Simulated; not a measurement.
# The potential step between two gates: W2CF2 MXene under 2H-MoS2, AA'

Two oppositely charged gates put a neutral stack in a displacement field D. The voltage between them is D/ε₀ times an electrical distance, shorter than the real one because the stack screens.

Set-up. Plane waves with PAW datasets (the program's set soft_2), PBE-D3(BJ); isolated slab, charged sheets 6 Å from the outer atoms behind model barriers, atoms held. Voltages count from the uncharged case.

| run | D/ε₀ (V/nm) | step in an electron's potential, upper less lower gate (eV) |
| --- | --- | --- |
| run 1 | 0.000 | 0.000 |
| run 2 | 0.543 | 0.597 |
| run 3 | 1.086 | 1.194 |
| run 4 | 2.171 | 2.393 |
| run 5 | 4.343 | ? |

Q: Estimate the withheld value from the rows shown.

A least-squares line through the 4 rows shown has slope 1.1023 and intercept −0.0012; no row lies more than 0.002 eV off it. The size of the slope, 1.102 nm, is the electrical distance; the sheets are 2.226 nm apart, and screening reaches beyond the outer atoms. At 4.343 it gives 1.1023 × 4.343 + (−0.0012) = 4.786 eV, beyond the rows fitted. Rounding and scatter of the rows alone allow about ±0.006 eV there.

The run itself gives 4.851 eV: a miss of +0.065 eV, or 1.3 % of the value. Screening changes with the field.

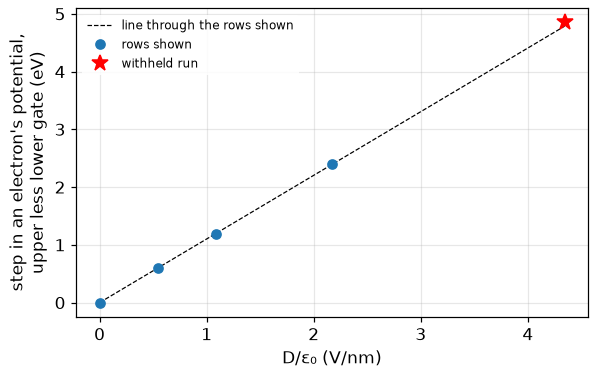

The fit and the withheld run.

Caveats: The gates are model sheets, not atoms. Spin-orbit coupling is left out, which changes the bands of elements this heavy.

Measured cost of this study's runs, whether or not they are used above (PBE-D3(BJ), MoW2CS2F2, 8 atoms, cutoff 420 eV), all on 4 threads of Intel Xeon Platinum 8488C (Sapphire Rapids), shared host:

| run | k-mesh | runs | wall time |
| --- | --- | --- | --- |
| cell relaxation | 12×12×1 | 1 | 1.7 min |
| SCF, bands and DOS | 30×30×1 | 3 | 71 to 96 s each |
| SCF and bands | 30×30×1 | 2 | 96 to 99 s each |
